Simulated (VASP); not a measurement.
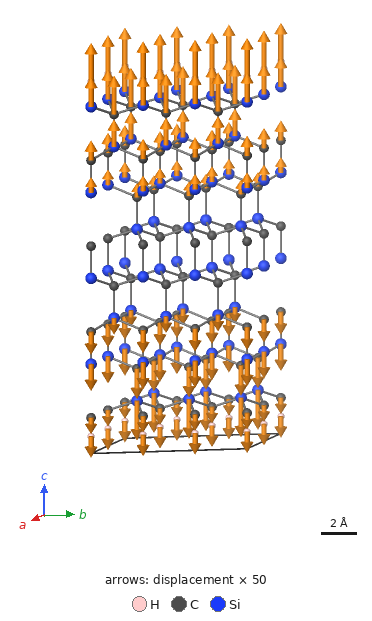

This is a relaxation of a slab of composition Si4HC4. The starting structure is drawn; orange arrows show the displacements, 50 times their true length.

A ball-and-stick model of the 2 × 3 repeat of the cell, outlined in the plane, without the vacuum, seen slightly off an axis.

The run lets the atoms move in a fixed cell.

Method: Kohn-Sham DFT of a periodic cell, PBE, VASP PAW PBE potentials, recommended (VASP).

Input
```
ALGO = Normal
EDIFF = 1E-6
EDIFFG = -0.01
ENCUT = 520
GGA = PE
IBRION = 2
ISIF = 2
ISMEAR = 1
KPAR = 4
LASPH = True
LCHARG = False
LREAL = False
LWAVE = False
NELM = 100
NSW = 60
PREC = Accurate
SIGMA = 0.1
```

Run as
```bash
cat potpaw_PBE.64/H/POTCAR potpaw_PBE.64/C/POTCAR potpaw_PBE.64/Si/POTCAR > POTCAR
mpirun -np 4 vasp_std > vasp.out
```

Describe the change and its energy.

The energy falls by 16.5 meV per cell of the calculation in 29 geometry steps. Largest force component: 0.64 eV/Å at the start, 0.0062 eV/Å at the end. The atom that moves furthest relative to the layer's centre is a Si atom (0.047 Å along the normal (−c)). Largest moves by element: Si 0.047 Å, C 0.046 Å, H 0.045 Å. The cell doesn't change. Near-neighbour distances that change, for instance: H–Si 1.490 → 1.500 Å, C–Si 1.887 → 1.878 Å, C–H 1.100 → 1.106 Å, C–Si 1.891 → 1.896 Å. At step 1 the optimiser overshot: the energy rose above the start, and later steps came back.

Cost: the PBE relaxation behind this (18 atoms in its input) needed 20 min on 4 MPI ranks of Intel Xeon 6975P-C (Granite Rapids). The host was shared with other jobs, which can slow a run.
